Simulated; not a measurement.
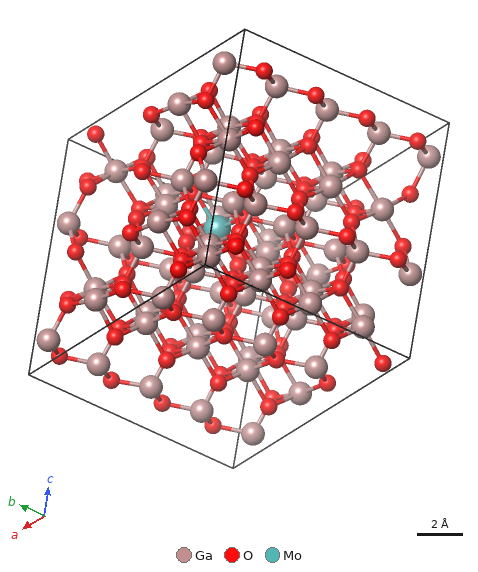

This is the input geometry for a relaxation of a defect cell of composition Ga63O96Mo (cell charge +1). A ball-and-stick model of the cell of the calculation, seen from a free direction.

Method: DFT, PBEsol, PAW, plane waves.

Settings: plane-wave cutoff 420 eV; k-point mesh 1 × 1 × 1; mesh shifted by (0.25, 0.25, 0.25); collinear spin; atoms relaxed in a fixed cell; force threshold 0.03 eV/Å; at most 80 steps.

```xyz
160
Lattice="12.2775 0.0000 0.0009 0.0000 12.1890 0.0000 -2.7572 0.0000 11.2891" Properties=species:S:1:pos:R:3 pbc="T T T"
Ga    4.7482    1.5074    1.1914
Ga    3.3994    1.5091    6.8075
Ga    4.7268    4.5640    1.1340
Ga    3.3596    4.5661    6.8071
Ga    4.7415    7.6090    1.2066
Ga    3.3746    7.6001    6.8181
Ga    4.7242   10.6439    1.1438
Ga    3.3748   10.6505    6.7765
Ga    1.4969    1.5029    1.7875
Ga    0.1231    1.5280    7.4072
Ga    1.5301    4.6128    1.7592
Ga    0.1264    4.5982    7.3740
Ga    1.5005    7.6282    1.7615
Ga    0.1670    7.6282    7.4116
Ga    1.5195   10.6696    1.7848
Ga    0.1251   10.6501    7.3982
Ga   -0.0219   12.1714    4.5027
Ga   -1.3377   12.1883   10.1550
Ga    0.0550    3.0609    4.4793
Ga   -1.3880    3.0191   10.1563
Ga    0.0103    6.1180    4.4758
Ga   -1.3851    6.1087   10.1309
Ga    0.0232    9.1572    4.4961
Ga   -1.3799    9.1137   10.1535
Ga   10.8739    0.0200    1.1745
Ga    9.4984   12.1865    6.7749
Ga   10.9141    3.0426    1.1731
Ga    9.5013    3.0752    6.8419
Ga   10.8630    6.1078    1.1764
Ga    9.5030    6.0958    6.8299
Ga   10.9406    9.1758    1.1588
Ga    9.4908    9.1319    6.7882
Ga    7.6446   12.1630    1.8050
Ga    6.2781    0.0548    7.4405
Ga    7.6689    3.0803    1.7726
Ga    6.2843    3.0627    7.4133
Ga    7.6635    6.0507    1.7692
Ga    7.6502    9.1490    1.7889
Ga    6.2679    9.1384    7.4289
Ga    3.2385   12.1810    3.8702
Ga    1.8658   12.1291    9.5242
Ga    3.2449    3.0478    3.8726
Ga    1.8463    3.0573    9.5424
Ga    3.2608    6.0679    3.8898
Ga    1.8780    6.0969    9.5140
Ga    3.2482    9.1406    3.8715
Ga    1.8776    9.1564    9.5182
Ga    6.1685    1.5161    4.4607
Ga    4.7810    1.5164   10.1511
Ga    6.1585    4.5715    4.4945
Ga    4.7619    4.5230   10.1145
Ga    6.1497    7.6168    4.4706
Ga    4.7776    7.6357   10.1610
Ga    6.1461   10.6846    4.5111
Ga    4.7420   10.6882   10.1206
Ga    9.3393    1.5339    3.8734
Ga    8.0073    1.5205    9.5323
Ga    9.3946    4.5590    3.8892
Ga    8.0329    4.5599    9.5348
Ga    9.3740    7.6014    3.8355
Ga    8.0007    7.6092    9.4655
Ga    9.4058   10.6659    3.8431
Ga    7.9983   10.6379    9.4785
O     2.8796    1.4815    5.0340
O     1.5011    1.4987   10.7025
O     2.8703    4.5468    4.9724
O     1.4926    4.5637   10.6699
O     2.9251    7.6315    5.0158
O     1.5089    7.6045   10.6540
O     2.8655   10.6552    5.0119
O     1.4814   10.6724   10.6620
O     3.3901    1.5272    2.5003
O     2.0319    1.5415    8.1025
O     3.3968    4.5796    2.4306
O     2.0224    4.5621    8.1209
O     3.3955    7.5843    2.4910
O     2.0044    7.6001    8.0952
O     3.3902   10.6823    2.4593
O     2.0548   10.6526    8.1271
O    -0.9799    1.5201    4.2056
O    -2.3579    1.5391    9.8687
O    -0.9842    4.5697    4.1798
O    -2.3488    4.5547    9.8541
O    -0.9682    7.6454    4.2192
O    -2.3531    7.6065    9.8267
O    -1.0133   10.6779    4.1720
O    -2.3761   10.7093    9.8468
O     1.8715   12.1751    0.6356
O     0.4771   12.1764    6.2287
O     1.8699    3.0352    0.6125
O     0.4719    3.0607    6.2690
O     1.8643    6.1054    0.6030
O     0.5415    6.0966    6.2765
O     1.9098    9.1536    0.6066
O     0.4924    9.1012    6.2837
O     9.0136   12.1864    5.0188
O     7.6418   12.1631   10.6721
O     9.0014    3.0402    5.0029
O     7.6266    3.0525   10.6871
O     8.9950    6.0923    5.0187
O     7.6161    6.0600   10.6403
O     9.0065    9.1331    5.0802
O     7.6410    9.1114   10.6807
O     1.3377   12.1190    3.1835
O     0.0019   12.1554    8.8114
O     1.3255    2.9951    3.1735
O    -0.0025    3.0388    8.8370
O     1.3388    6.0784    3.1562
O    -0.0539    6.0638    8.8529
O     1.3639    9.1607    3.1488
O    -0.0173    9.1307    8.8480
O     9.5666    0.0060    2.4403
O     8.1558   12.1784    8.0878
O     9.5378    3.0929    2.4387
O     8.1443    3.0642    8.0943
O     9.5636    6.0867    2.4206
O     8.1775    6.1130    8.1203
O     9.5513    9.1471    2.4562
O     8.1292    9.1357    8.1393
O     5.7296   12.1836    1.4315
O     4.3705    0.0006    7.0880
O     5.7431    3.0200    1.4386
O     4.3436    3.0225    7.0951
O     5.7518    6.1290    1.4452
O     4.3689    6.1306    7.1086
O     5.7366    9.1556    1.4486
O     4.3300    9.1653    7.1153
O     5.1591    0.0282    4.1800
O     3.7353    0.0036    9.8321
O     5.1604    3.0456    4.1968
O     3.7888    3.0338    9.8584
O     5.1671    6.1170    4.2147
O     3.8128    6.0952    9.8480
O     5.1933    9.1292    4.2146
O     3.7939    9.1808    9.8723
O     8.0020    1.5397    0.6239
O     6.6427    1.5427    6.2640
O     7.9754    4.5649    0.6386
O     6.6356    4.5492    6.2763
O     8.0384    7.5911    0.6454
O     6.6404    7.6109    6.2617
O     8.0204   10.6869    0.5992
O     6.6072   10.6274    6.2801
O     7.4434    1.5120    3.1861
O     6.1056    1.5517    8.8202
O     7.4779    4.5830    3.1604
O     6.1022    4.6083    8.8026
O     7.4714    7.6231    3.1600
O     6.1145    7.6045    8.8176
O     7.4739   10.6648    3.1990
O     6.1547   10.6645    8.8078
O    11.8650    1.5489    1.4633
O    10.4943    1.5020    7.0860
O    11.8845    4.5621    1.4304
O    10.4812    4.5455    7.0922
O    11.8929    7.5871    1.4169
O    10.4843    7.6409    7.1097
O    11.9038   10.6759    1.4414
O    10.5017   10.6814    7.1042
Mo    6.2673    6.0971    7.4430
```

What does the optimiser find from here?

After 6 geometry steps the energy has fallen by 2.037 eV per cell of the calculation. The largest force component goes from 1.8 to 0.023 eV/Å. The largest move is that of Ga61, 0.095 Å along [1 1 2]. Largest moves by element: Ga 0.095 Å, O 0.076 Å, Mo 0.031 Å. The cell doesn't change. Among the contacts that change: Ga61–O117 2.020 → 2.116 Å, Ga6–O125 1.798 → 1.885 Å, Ga11–O106 2.158 → 2.072 Å, Ga63–O119 2.017 → 2.102 Å. Among the angles between lasting bonds that change: Ga6–O127–Ga39 121.4° → 128.3°, Ga4–O123–Ga36 122.1° → 127.2°, O127–Ga39–O141 95.9° → 91.0°. The run took 15 s on 1 × NVIDIA GB200 with 8 threads of Arm Neoverse-V2, peak memory 2.6 GiB.

After the run, drawn alike:

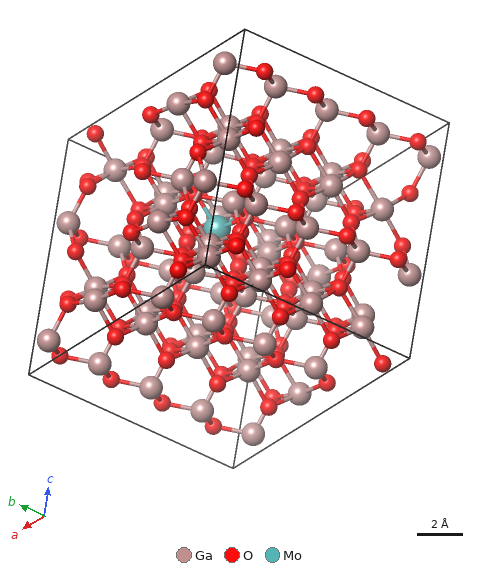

Limits of the set-up: the cell is charged, on a uniform background, and energies carry no finite-size correction.
